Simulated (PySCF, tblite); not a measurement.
# C6H4N2S: changes of charge, electronic excitations

Wanted: changes of charge, electronic excitations for C6H4N2S (`c1ccc2nsnc2c1`).

Programs: tblite 0.8.0 and PySCF 2.14.0, with routines of our own; each step states its level. All values are computed. Atoms count from 0.

## 1. The system as given

13 atoms, charge 0, multiplicity 1; geometry from: start built from the parent or by distance geometry.

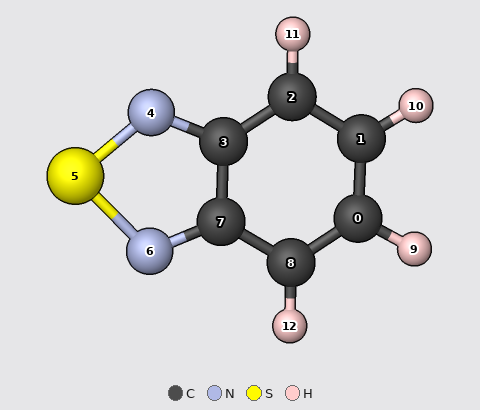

The starting geometry (carbon dark grey, nitrogen light blue, sulfur yellow, hydrogen pink).

## 2. Relaxing the molecule with GFN2-xTB

The job: settings as JSON, then the geometry in Å.

```
{"job": {"kind": "relax", "xc": "GFN2-xTB", "basis": "xTB"}, "charge": 0, "multiplicity": 1}
C     -1.415700     0.780900     0.147600
C     -1.567100    -0.572900     0.084300
C     -0.434600    -1.392000    -0.015500
C      0.775100    -0.711900    -0.115900
N      1.974900    -1.313500    -0.209000
S      3.331800    -0.326600    -0.303700
N      2.156000     1.062700    -0.149300
C      0.913200     0.649300    -0.044700
C     -0.229000     1.447900     0.078500
H     -2.336700     1.381700     0.258100
H     -2.527500    -1.069500     0.161800
H     -0.517400    -2.461300    -0.057900
H     -0.131900     2.526100     0.130200
```

Launch:

```sh
OMP_NUM_THREADS=1 python redox_run.py task.json out
```

The driver reads the jobs from task.json and runs them one after another.

Standard output:

```text
step      E/eV     max force
  0    -650.94293    6.216
  1    -651.72980    3.731
  2    -652.01759    1.039
  3    -652.06115    0.440
  4    -652.06897    0.231
  5    -652.07292    0.196
  6    -652.07677    0.137
  7    -652.07785    0.076
  8    -652.07852    0.069
  9    -652.07901    0.066
 10    -652.07935    0.042
 11    -652.07950    0.028
 12    -652.07958    0.025
 13    -652.07965    0.025
 14    -652.07971    0.017
 15    -652.07974    0.013
 16    -652.07975    0.008
```

Relaxation path:

```tsv
step	energy from step 0 (eV)	largest force (eV/Å)
0	0.0000	6.2161
1	-0.7869	3.7310
2	-1.0747	1.0389
3	-1.1182	0.4399
4	-1.1260	0.2309
5	-1.1300	0.1960
6	-1.1338	0.1371
7	-1.1349	0.0757
8	-1.1356	0.0685
9	-1.1361	0.0665
10	-1.1364	0.0425
11	-1.1366	0.0278
12	-1.1366	0.0252
13	-1.1367	0.0252
14	-1.1368	0.0172
15	-1.1368	0.0135
16	-1.1368	0.0081
```

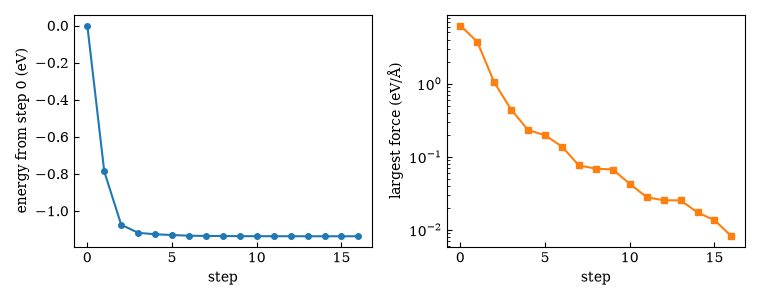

Energy and force, step by step.

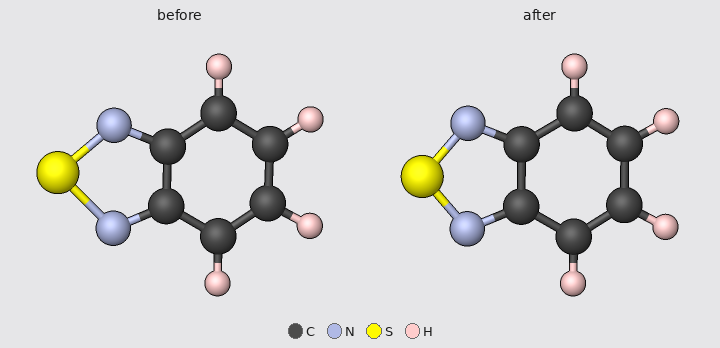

Before and after, at one scale.

Distances of close pairs at the start and the end, largest changes first:

```tsv
bond	before (Å)	after (Å)	change (Å)
S5–N6	1.827	1.606	-0.221
N4–S5	1.681	1.606	-0.075
C3–C7	1.370	1.440	+0.070
C0–C1	1.364	1.411	+0.048
C1–C2	1.401	1.367	-0.035
C0–H9	1.105	1.080	-0.025
N6–C7	1.314	1.334	+0.021
C2–C3	1.391	1.405	+0.014
```

The final coordinates are the input of the step that follows.

## 3. Vibrational analysis with GFN2-xTB

The job: settings as JSON, then the geometry in Å.

```
{"job": {"kind": "ir", "xc": "GFN2-xTB", "basis": "xTB"}, "charge": 0, "multiplicity": 1}
C     -1.428698     0.812236     0.151905
C     -1.537695    -0.593996     0.098895
C     -0.439292    -1.397702    -0.024948
C      0.821415    -0.782165    -0.104371
N      2.012640    -1.370590    -0.229851
S      3.143352    -0.231246    -0.279520
N      2.199152     1.061002    -0.145693
C      0.931921     0.652907    -0.054370
C     -0.220071     1.445770     0.079349
H     -2.331586     1.395491     0.254226
H     -2.520859    -1.036879     0.159295
H     -0.511215    -2.472876    -0.062068
H     -0.127840     2.519022     0.121694
```

Standard output:

```text
mode    cm-1     km/mol
  1     173.1      1.15
  2     222.7      0.00
  3     368.8      6.70
  4     384.2      8.17
  5     485.9      1.60
  6     503.2     16.69
  7     524.2      0.00
  8     580.6      0.17
  9     642.0      0.01
 10     727.9      0.00
 11     767.3     46.29
 12     839.1     75.35
 13     844.8     41.52
 14     869.3      0.02
 15     886.7     28.44
 16     908.1      1.12
 17     909.0     27.48
 18     925.2      0.00
 19    1043.5      0.61
 20    1141.5      2.39
 21    1164.4      2.25
 22    1220.6      3.87
 23    1312.2      4.26
 24    1324.2      3.07
 25    1334.8      4.90
 26    1420.3     12.30
 27    1493.6      8.92
 28    1534.9      0.96
 29    1600.0      4.50
 30    3082.8      7.53
 31    3091.7     34.40
 32    3106.8     36.25
 33    3109.5     16.95
ZPE 230.537  H(298)-E 249.646  G(298)-E 150.983 kJ/mol  S 330.91 J/(mol K)
```

The strongest bands and the atoms that carry them (share of the mass-weighted mode):

```tsv
cm⁻¹	km/mol	atoms
767	46.3	H9 21 %, H10 21 %, H12 16 %, H11 16 %
839	75.3	N6 24 %, N4 24 %, S5 15 %
845	41.5	N4 26 %, N6 26 %, C8 10 %, C2 10 %
887	28.4	N4 20 %, N6 20 %, C0 13 %, C1 13 %
909	27.5	N4 37 %, N6 37 %, S5 12 %
3092	34.4	H9 50 %, H10 27 %
3107	36.2	H11 72 %, H12 15 %
3110	16.9	H12 68 %, H11 11 %
```

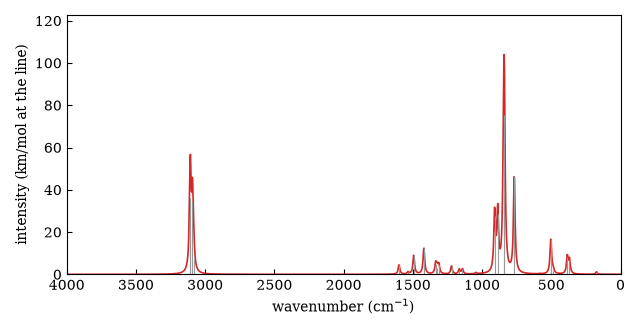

The infrared spectrum from these modes, unscaled. Lines are broadened to a width of 14 cm⁻¹ (Lorentzian).

## 4. Optimising the geometry at PBE0-D3(BJ)/def2-SVP

Settings changed since step 3:

```diff
@@ -1,2 +1,2 @@
-{"job": {"kind": "ir", "xc": "GFN2-xTB", "basis": "xTB"}, "charge": 0, "multiplicity": 1}
+{"job": {"xc": "PBE0", "basis": "def2-SVP", "d3": "d3bj", "grid": 1, "kind": "geom"}, "charge": 0, "multiplicity": 1}
 C     -1.428698     0.812236     0.151905
```

Standard output:

```text
step   0  E = -737.82932932  max force = 0.022341
step   1  E = -737.83173789  max force = 0.003441
step   2  E = -737.83178265  max force = 0.000267
step   3  E = -737.83178289  max force = 0.000226
optimisation converged
```

It took 30 s on 1 thread of Intel Xeon 6975P-C, shared host.

Relaxation path:

```tsv
step	energy from step 0 (eV)	largest force component (eV/Å)
0	0.0000	1.1488
1	-0.0655	0.1769
2	-0.0668	0.0137
3	-0.0668	0.0116
```

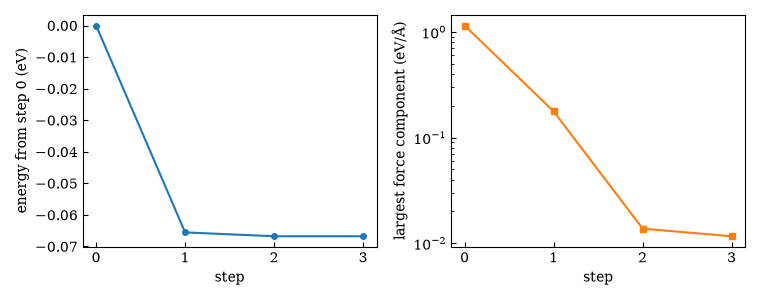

Energy and force, step by step.

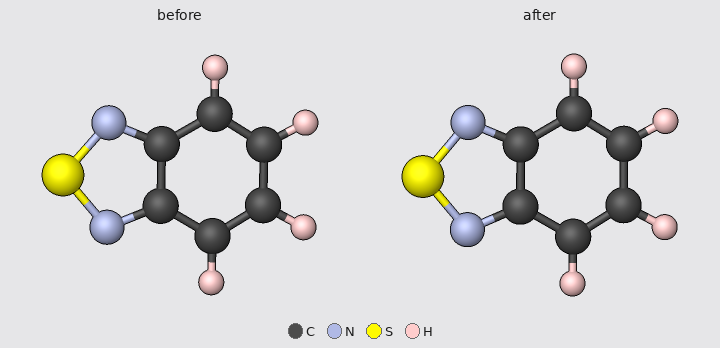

Before and after, at one scale.

Distances of close pairs at the start and the end, largest changes first:

```tsv
bond	before (Å)	after (Å)	change (Å)
S5–N6	1.606	1.625	+0.019
N4–S5	1.606	1.625	+0.019
C0–C1	1.411	1.430	+0.018
C7–C8	1.405	1.422	+0.017
C2–C3	1.405	1.422	+0.017
C0–H9	1.080	1.092	+0.013
C8–H12	1.078	1.091	+0.013
C2–H11	1.078	1.091	+0.013
```

The next job starts from the end point, and lists it.

```tsv
at the end point	value
point group (found at 0.08 Å tolerance)	C2v
rotational constants (GHz, main isotopes)	3.768, 1.248, 0.937
dipole moment (D)	1.73
```

## 5. Single point (C₆H₄N₂S): PBE0-D3(BJ)/ma-def2-SVP

Geometry: PBE0-D3(BJ)/def2-SVP.

The job: settings as JSON, then the geometry in Å.

```
{"job": {"kind": "sp", "xc": "PBE0", "basis": "ma-def2-SVP", "d3": "d3bj", "grid": 2}, "charge": 0, "multiplicity": 1}
C     -1.440076     0.806892     0.159974
C     -1.536754    -0.618009     0.092493
C     -0.428760    -1.412168    -0.043484
C      0.842790    -0.778843    -0.116093
N      2.026962    -1.378656    -0.247276
S      3.145434    -0.200320    -0.274056
N      2.196086     1.110007    -0.123162
C      0.940931     0.664984    -0.045003
C     -0.234268     1.453870     0.094398
H     -2.358674     1.388585     0.266534
H     -2.525915    -1.078085     0.151479
H     -0.492943    -2.499778    -0.095853
H     -0.150918     2.540248     0.144707
```

Standard output:

```text
coarse grid: 12744 points
cycle   1  E = -737.7213693058  dE =  1.819e+00  |g| = 3.974e-01  |ddm| = 2.496e+01
cycle   2  E = -737.6805967406  dE =  4.077e-02  |g| = 5.418e-01  |ddm| = 2.592e+01
cycle   3  E = -737.7630644114  dE = -8.247e-02  |g| = 8.207e-02  |ddm| = 1.117e+01
cycle   4  E = -737.7645517399  dE = -1.487e-03  |g| = 4.884e-02  |ddm| = 5.064e-01
cycle   5  E = -737.7651298234  dE = -5.781e-04  |g| = 9.493e-03  |ddm| = 2.179e-01
cycle   6  E = -737.7651475405  dE = -1.772e-05  |g| = 3.780e-03  |ddm| = 5.990e-02
cycle   7  E = -737.7651513177  dE = -3.777e-06  |g| = 4.908e-04  |ddm| = 3.065e-02
final grid: 122472 points
cycle   8  E = -737.8434242368  dE = -1.724e-05  |g| = 8.721e-03  |ddm| = 2.717e-01
cycle   9  E = -737.8433891558  dE =  3.508e-05  |g| = 1.392e-02  |ddm| = 3.199e-01
cycle  10  E = -737.8434444644  dE = -5.531e-05  |g| = 1.405e-03  |ddm| = 2.406e-01
cycle  11  E = -737.8434449842  dE = -5.198e-07  |g| = 3.424e-04  |ddm| = 1.101e-02
cycle  12  E = -737.8434450042  dE = -1.993e-08  |g| = 1.814e-04  |ddm| = 5.032e-03
cycle  13  E = -737.8434450106  dE = -6.434e-09  |g| = 8.219e-05  |ddm| = 7.384e-04
converged SCF energy = -737.8434450106
```

Wall time 12 s (1 thread of Intel Xeon 6975P-C, shared host).

The fields below are evaluated on a grid from the run's orbitals.

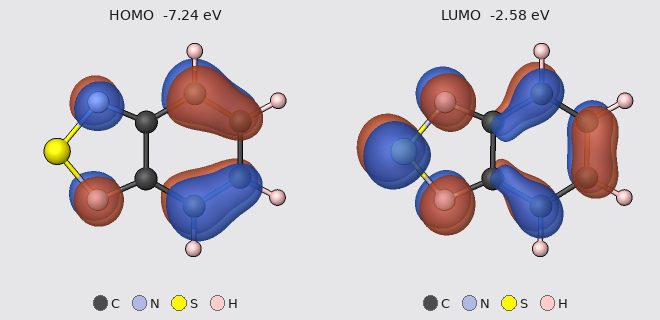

Frontier orbitals at PBE0/ma-def2-SVP; each surface holds 70 % of the orbital's density, blue and red mark the sign.

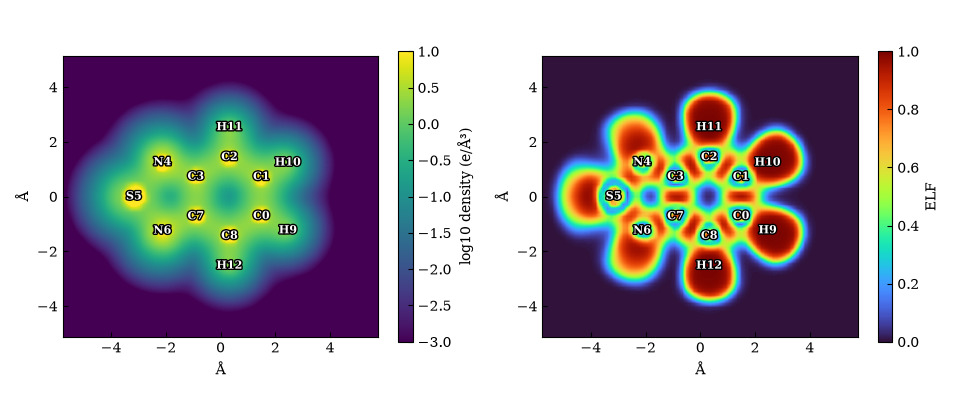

Density (left) and ELF (right) in a plane through or near 13 of the atoms.

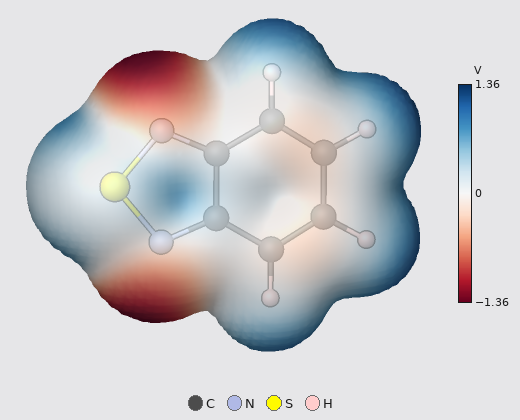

Electrostatic potential on the surface of density 0.002 e/bohr³; red is low, blue high. It runs from -1.36 V near N6 to 1.12 V near H10.

## 6. Single point (C₆H₄N₂S+ (doublet)): PBE0-D3(BJ)/ma-def2-SVP

Geometry: PBE0-D3(BJ)/def2-SVP, that of another charge or spin state.

Settings changed since step 5:

```diff
@@ -1,2 +1,2 @@
-{"job": {"kind": "sp", "xc": "PBE0", "basis": "ma-def2-SVP", "d3": "d3bj", "grid": 2}, "charge": 0, "multiplicity": 1}
+{"job": {"kind": "sp", "xc": "PBE0", "basis": "ma-def2-SVP", "d3": "d3bj", "grid": 2}, "charge": 1, "multiplicity": 2}
 C     -1.440076     0.806892     0.159974
```

Standard output:

```text
final grid: 122472 points
cycle   1  E = -737.5128513569  dE =  1.126e-08  |g| = 1.676e-04  |ddm| = 8.565e-04
cycle   2  E = -737.5128512827  dE =  7.422e-08  |g| = 4.212e-04  |ddm| = 1.887e-03
cycle   3  E = -737.5128513711  dE = -8.839e-08  |g| = 1.042e-05  |ddm| = 1.347e-03
cycle   4  E = -737.5128513711  dE = -6.276e-11  |g| = 3.109e-06  |ddm| = 4.248e-05
converged SCF energy = -737.5128513711
```

Wall time 50 s (1 thread of Intel Xeon 6975P-C, shared host); peak memory 0.71 GiB.

## 7. Geometry optimisation with GFN2-xTB

This step treats C6H4N2S+ (doublet), labelled `[CH]1C=CC2=N[S+]=NC2=C1` (the label fixes atoms and charge, not where charge and spin sit).

The job: settings as JSON, then the geometry in Å.

```
{"job": {"kind": "relax", "xc": "GFN2-xTB", "basis": "xTB"}, "charge": 1, "multiplicity": 2}
C     -1.423800     0.800800     0.154700
C     -1.547500    -0.609400     0.069500
C     -0.411300    -1.419800    -0.040300
C      0.840300    -0.764200    -0.136700
N      2.023700    -1.382500    -0.235900
S      3.134400    -0.202000    -0.282800
N      2.196500     1.115800    -0.134200
C      0.952400     0.674000    -0.040000
C     -0.225300     1.447000     0.093200
H     -2.368000     1.385900     0.271800
H     -2.532800    -1.082100     0.144600
H     -0.501400    -2.506500    -0.096000
H     -0.162100     2.542600     0.161300
```

Standard output:

```text
step      E/eV     max force
  0    -638.25052    2.155
  1    -638.37919    0.823
  2    -638.42138    0.430
  3    -638.43618    0.205
  4    -638.43913    0.140
  5    -638.44118    0.183
  6    -638.44374    0.261
  7    -638.44536    0.153
  8    -638.44624    0.069
  9    -638.44640    0.039
 10    -638.44655    0.031
 11    -638.44669    0.037
 12    -638.44683    0.039
 13    -638.44695    0.035
 14    -638.44717    0.046
 15    -638.44782    0.124
 16    -638.44802    0.341
 17    -638.45028    0.243
 18    -638.45505    0.220
 19    -638.22796    2.019
 20    -638.47267    0.221
 21    -638.48189    0.213
 22    -638.48362    0.520
 23    -638.49102    0.299
 24    -638.49394    0.275
 25    -638.50565    0.148
 26    -638.50732    0.118
 27    -638.50965    0.079
 28    -638.51024    0.070
 29    -638.51085    0.083
 30    -638.51163    0.085
 31    -638.51246    0.075
 32    -638.51307    0.053
 33    -638.51351    0.044
 34    -638.51380    0.034
 35    -638.51397    0.030
 36    -638.51406    0.019
 37    -638.51412    0.016
 38    -638.51416    0.014
 39    -638.51418    0.012
 40    -638.51420    0.012
 41    -638.51422    0.011
 42    -638.51423    0.008
```

Along the way: (not every step is listed)

```tsv
step	energy from step 0 (eV)	largest force (eV/Å)
0	0.0000	2.1552
1	-0.1287	0.8225
2	-0.1709	0.4302
3	-0.1857	0.2052
4	-0.1886	0.1404
5	-0.1907	0.1827
6	-0.1932	0.2614
7	-0.1948	0.1534
8	-0.1957	0.0687
10	-0.1960	0.0308
12	-0.1963	0.0390
14	-0.1966	0.0456
16	-0.1975	0.3414
18	-0.2045	0.2198
20	-0.2221	0.2211
22	-0.2331	0.5196
24	-0.2434	0.2748
26	-0.2568	0.1182
28	-0.2597	0.0698
30	-0.2611	0.0850
32	-0.2625	0.0532
34	-0.2633	0.0340
36	-0.2635	0.0193
37	-0.2636	0.0162
38	-0.2636	0.0140
39	-0.2637	0.0122
40	-0.2637	0.0121
41	-0.2637	0.0114
42	-0.2637	0.0078
```

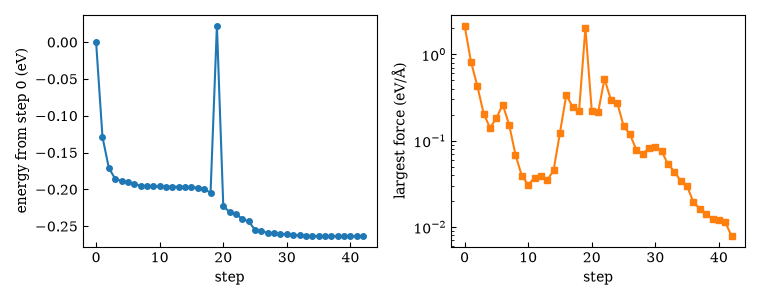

Energy and largest force along the relaxation.

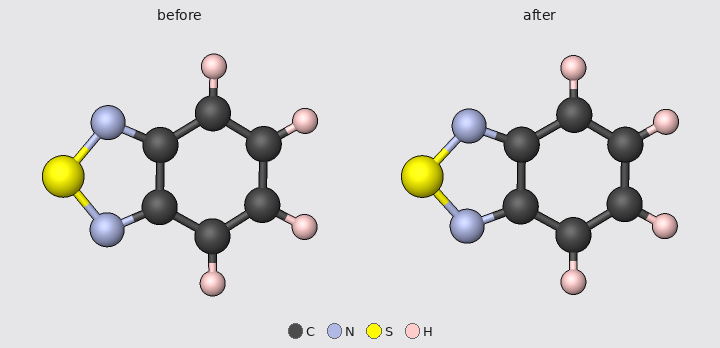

The geometry before (left) and after (right).

Distances of close pairs at the start and the end, largest changes first:

```tsv
bond	before (Å)	after (Å)	change (Å)
C0–H9	1.117	1.080	-0.037
C0–C8	1.363	1.386	+0.023
C0–C1	1.418	1.397	-0.022
C3–C7	1.446	1.466	+0.020
C3–N4	1.339	1.320	-0.019
S5–N6	1.624	1.605	-0.019
C2–C3	1.416	1.399	-0.017
N4–S5	1.622	1.605	-0.017
```

The end geometry stands in the next job.

## 8. Vibrational analysis with GFN2-xTB

The job: settings as JSON, then the geometry in Å.

```
{"job": {"kind": "ir", "xc": "GFN2-xTB", "basis": "xTB"}, "charge": 1, "multiplicity": 2}
C     -1.467128     0.792435     0.127433
C     -1.555514    -0.601284     0.119757
C     -0.420631    -1.382937    -0.025472
C      0.844886    -0.787213    -0.051677
N      2.047082    -1.328589    -0.105328
S      3.175088    -0.201055    -0.284690
N      2.182940     1.061129    -0.274967
C      0.932100     0.675159    -0.111017
C     -0.235119     1.424222     0.074958
H     -2.369890     1.380323     0.203637
H     -2.524637    -1.070850     0.200930
H     -0.495281    -2.443230    -0.233263
H     -0.138778     2.481589     0.288902
```

Standard output:

```text
mode    cm-1     km/mol
  1     117.3      1.30
  2     213.7      1.09
  3     303.3      2.78
  4     356.4      9.72
  5     390.6     31.00
  6     480.3      0.44
  7     517.0      5.79
  8     542.0      0.35
  9     618.7     23.57
 10     655.4     58.57
 11     698.5      1.09
 12     791.4     69.67
 13     821.0     58.55
 14     829.5      0.84
 15     835.4      0.64
 16     864.9     10.97
 17     911.0      4.53
 18     926.1      0.34
 19    1009.1      6.48
 20    1084.0     19.75
 21    1113.4     26.17
 22    1159.0      8.09
 23    1168.7     18.69
 24    1286.5     13.13
 25    1315.7      0.90
 26    1319.9    107.50
 27    1426.6     13.99
 28    1450.2     45.23
 29    1500.3      5.58
 30    3044.3     91.87
 31    3046.0     13.69
 32    3086.9     17.07
 33    3097.8     47.50
ZPE 221.196  H(298)-E 241.616  G(298)-E 138.742 kJ/mol  S 345.04 J/(mol K)
```

The strongest bands and the atoms that carry them (share of the mass-weighted mode):

```tsv
cm⁻¹	km/mol	atoms
391	31.0	N6 24 %, N4 23 %, S5 13 %
655	58.6	H9 15 %, H10 15 %
791	69.7	N6 24 %, N4 24 %, S5 17 %
821	58.5	N4 20 %, N6 19 %, C3 12 %, C7 12 %
1320	107.5	C0 30 %, C1 30 %, C3 11 %, C7 11 %
1450	45.2	C3 23 %, C7 22 %, C1 13 %, C0 13 %
3044	91.9	H12 64 %, H11 28 %
3098	47.5	H10 48 %, H9 43 %
```

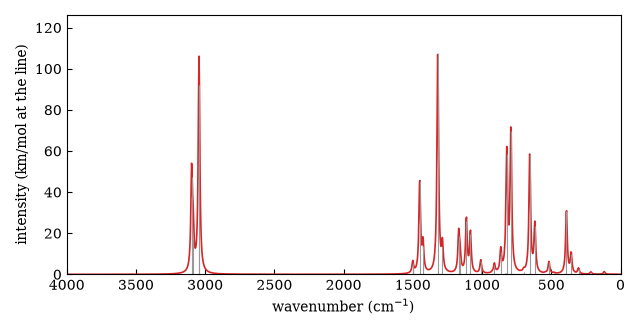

The infrared spectrum from these modes, unscaled. Lines are broadened to a width of 14 cm⁻¹ (Lorentzian).

(Part 1 of 3 ends here.)
